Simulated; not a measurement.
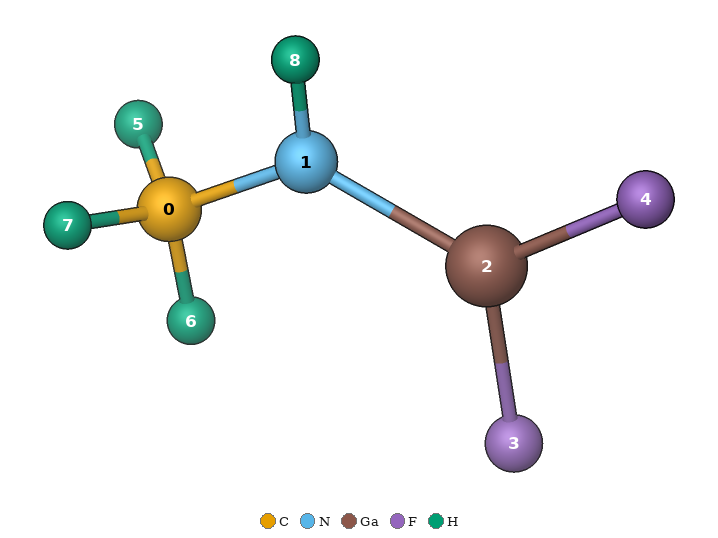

The structure as it stands in the input. Atoms are numbered from 0, in the order of the input.

Input:

```yaml
crystal:
  periodic: [false, false, false]
  atoms:
    - {symbol: C, position_ang: [-0.712085, -0.947984, 0.562208]}
    - {symbol: N, position_ang: [0.009762, 0.306471, 0.523433]}
    - {symbol: Ga, position_ang: [0.846198, 1.002319, -0.892736]}
    - {symbol: F, position_ang: [0.864063, 0.182392, -2.429122]}
    - {symbol: F, position_ang: [1.690520, 2.522849, -0.844786]}
    - {symbol: H, position_ang: [-1.766988, -0.803545, 0.819023]}
    - {symbol: H, position_ang: [-0.677905, -1.429354, -0.416296]}
    - {symbol: H, position_ang: [-0.277487, -1.646205, 1.285569]}
    - {symbol: H, position_ang: [0.023913, 0.813058, 1.392717]}
basis:
  gaussian: {orbitals: "6-31G*"}
hamiltonian: {xc: {name: BLYP}, dispersion: d3bjatm}
md: {timestep: 1 fs, n_steps: 20, ensemble: nvt_langevin, temperature: 1000, initial_velocities: maxwell_boltzmann, friction: 0.01, seed: 364}
```

It was started with:

```sh
dft run in.yaml --threads 4 --pin off --events-out ev --progress --plain --max-ram 10444MiB
```

Result (its end):

```
mean field -60398.60998960 eV, -2219.6079774697 hartree, gradient 2.8e-5 eV, S^2 0.000000; 1 other end points of the search recorded, 0 dependent functions left out
the calculation of the forces begins
reference -60398.61035116 eV, -2219.6079907566 hartree; 33, 33 occupied and 70, 70 virtual orbitals, 1171 factors
md step    20: t =    20.00 fs  T =   482.9 K  F+E_penalty+E_count = -60398.90810601 eV  E_kin = 0.561743 eV  (32 SCF iters, 3 dispersion substeps)
Total energy: -60398.90846757 eV, -2219.6189463326 hartree
Atom 0 at    -0.872560    -0.961783     0.579103 Å, force    -1.825601     1.991197    -1.931864 eV/Å
Atom 1 at     0.071285     0.169543     0.548548 Å, force     0.911645     0.152538    -1.087009 eV/Å
Atom 2 at     0.885821     1.092003    -0.900443 Å, force    -1.188376    -2.146432    -0.099570 eV/Å
Atom 3 at     0.787212     0.069125    -2.377635 Å, force     0.219288     0.508252     0.281165 eV/Å
Atom 4 at     1.815393     2.562040    -0.937772 Å, force     0.234404     0.403213     0.105680 eV/Å
Atom 5 at    -2.004927    -0.656833     0.456034 Å, force     1.653504    -0.359537     0.179569 eV/Å
Atom 6 at    -0.632932    -1.623645    -0.232589 Å, force     0.124376    -0.488363    -0.769434 eV/Å
Atom 7 at    -0.786004    -1.521616     1.459645 Å, force     0.300523    -0.840310     1.920669 eV/Å
Atom 8 at    -0.104428     0.860672     1.236283 Å, force    -0.429763     0.779442     1.400794 eV/Å
Dipole moment:    -0.345655    -0.048577     0.517403 e Å
```

Self-consistency was reached.

The run behind this (9 atoms in its input) needed 24 s on 4 threads of Arm Neoverse V1. The host was shared, and the program was a development build.
